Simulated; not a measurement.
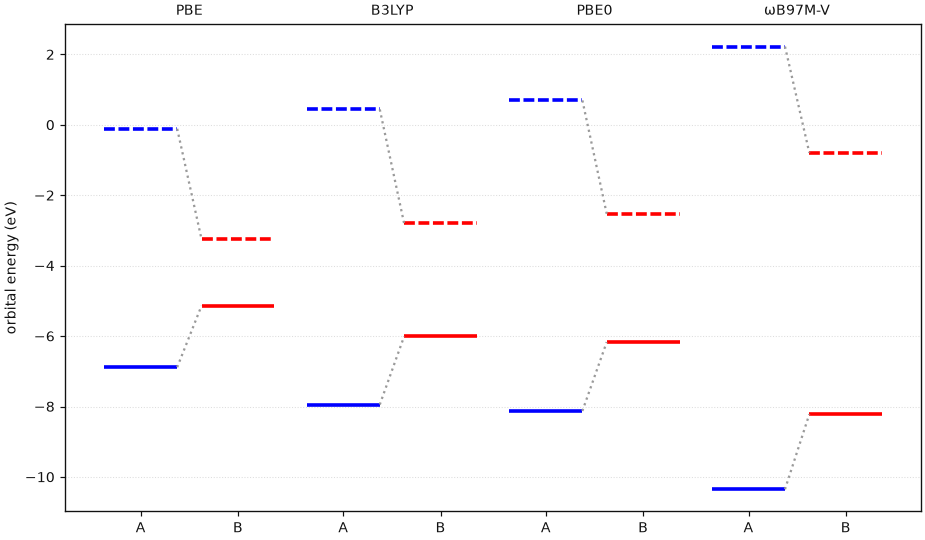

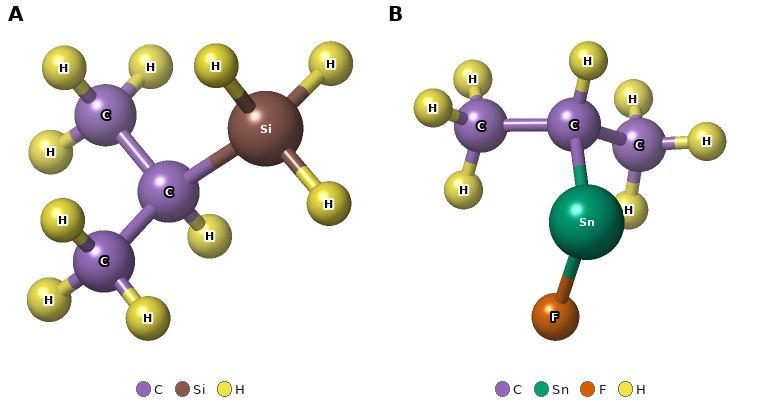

One change: A, C₃H₁₀Si (SMILES CC(C)[SiH3]), becomes B, C₃H₇FSn (SMILES C[CH](C)[Sn][F]). SiH₃ on C is replaced by SnF (bound through Sn). HOMO (solid) and LUMO (dashed) computed in def2-TZVPP at PBE0-D4/def2-TZVP geometries, both minima by their frequencies, gas phase. Empty levels above zero depend strongly on the basis.

**What does the change do to HOMO and LUMO?**

PBE: the HOMO rises by 1.75 eV, the LUMO falls by 3.13 eV, and the separation goes from 6.77 to 1.90 eV. B3LYP: the HOMO rises by 1.94 eV, the LUMO falls by 3.24 eV, and the separation goes from 8.38 to 3.21 eV. PBE0: the HOMO rises by 1.96 eV, the LUMO falls by 3.22 eV, and the separation goes from 8.82 to 3.65 eV. ωB97M-V: the HOMO rises by 2.13 eV, the LUMO falls by 3.01 eV, and the separation goes from 12.57 to 7.43 eV.

**Do the functionals agree on the effect?**

They agree on the direction for both levels; the HOMO shift lies between 1.75 and 2.13 eV and the LUMO shift between −3.24 and −3.01 eV, while the separations themselves differ by up to 5.8 eV between functionals.

Known limits of this run: core potentials past krypton; spin-orbit coupling is left out, and with Sn it can shift these values; one conformer of each flexible molecule.
